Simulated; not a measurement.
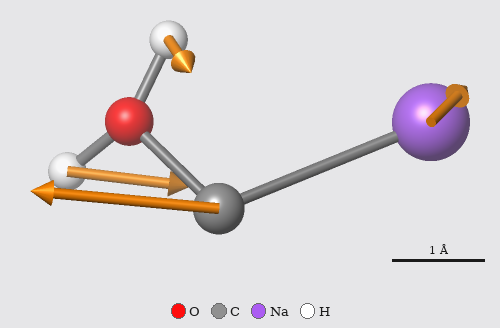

This is a relaxation of CH2NaO (charge −1). The starting structure is drawn; orange arrows show the displacements, at their true length. The two geometries are superimposed by the best rigid fit.

A ball-and-stick model, seen at a tilt.

The run was meant to prepare an end point of a later path (hydrogen shift) calculation, from a guessed geometry; whether the relaxed structure still is that end point isn't judged here.

Method: UKS PBE0-D4/def2-SVP.

Input
```yaml
crystal:
  periodic: [false, false, false]
  atoms:
    - { symbol: O, position_ang: [0.04547, -0.57217, 0.97464] }
    - { symbol: C, position_ang: [0.57802, 0.25738, -0.18912] }
    - { symbol: Na, position_ang: [-1.05434, 2.22668, -0.37083] }
    - { symbol: H, position_ang: [0.0964, -1.49182, 0.70572] }
    - { symbol: H, position_ang: [-0.39588, 0.05662, 1.59909] }
total_charge: -1
magnetization:
  spin_polarized: true
basis:
  gaussian: { orbitals: def2-SVP }
hamiltonian:
  xc: pbe0
  dispersion: d4
relax:
  f_tol: 0.02
  max_steps: 50
```

Command:
```bash
dft run input.yaml --threads 1 --pin off --max-ram 2048MiB --backend cpu --events-out ev --progress --plain --runs-dir out
```

> Atoms of which element are displaced furthest, and by how much?

Carbon: up to 2.08 Å, against 1.36 Å for hydrogen.

> Describe the change and its energy.

The largest move after the best rigid fit is that of C2, 2.08 Å. By element the largest moves are C 2.08 Å, H 1.36 Å, Na 0.91 Å, O 0.09 Å. Near-neighbour distances that change, for instance: C2–Na3 2.564 → 5.137 Å, O1–Na3 3.294 → 3.696 Å, Na3–H5 3.004 → 3.209 Å, O1–C2 1.525 → 1.633 Å. Bonds break, among them: C2–Na3 (2.56 → 5.14 Å). Bond angles that change, for instance: H4–O1–H5 144.0° → 103.3°, C2–O1–H4 106.8° → 113.6°. The energy falls by 26.7 kcal/mol in 14 geometry steps. The largest force component goes from 1.6 to 0.0096 eV/Å.

Limits of the set-up: the basis has no diffuse functions, which an anion needs.

A run of the PBE0-D4/def2-SVP relaxation behind this (5 atoms in its input) took 2.9 min on one thread of Intel Xeon Platinum 8259CL (Skylake/Cascade Lake), with a peak memory of 0.17 GiB. The host was shared, and the program was a development build.
